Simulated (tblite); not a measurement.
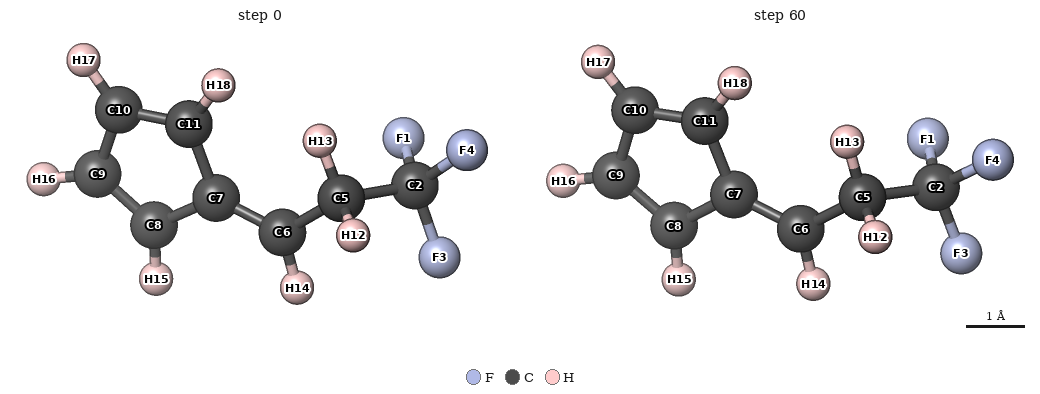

The structure of C$_{8}$H$_{7}$F$_{3}$ before (left) and after (right) a relaxation, at one scale.

A ball-and-stick model, seen at a tilt.

The calculation used GFN2-xTB geometry optimisation, gas phase in tblite. 

Q: Describe what moved and what it gained.

A: Over 60 geometry steps the energy falls by 0.318 eV. F4 moves most after the best rigid fit: 0.21 Å. By element the largest moves are F 0.21 Å, H 0.19 Å, C 0.09 Å. Some distances before and after: C2–F3 1.396 → 1.341 Å, C2–F4 1.383 → 1.343 Å, F1–C2 1.362 → 1.339 Å, C5–H12 1.110 → 1.094 Å. Among the angles between lasting bonds that change: F3–C2–F4 112.6° → 106.5°, F3–C2–C5 106.7° → 112.4°, C6–C5–H13 106.5° → 111.9°. The run took 0.67 s on 1 thread of Arm Neoverse N1 (shared host).
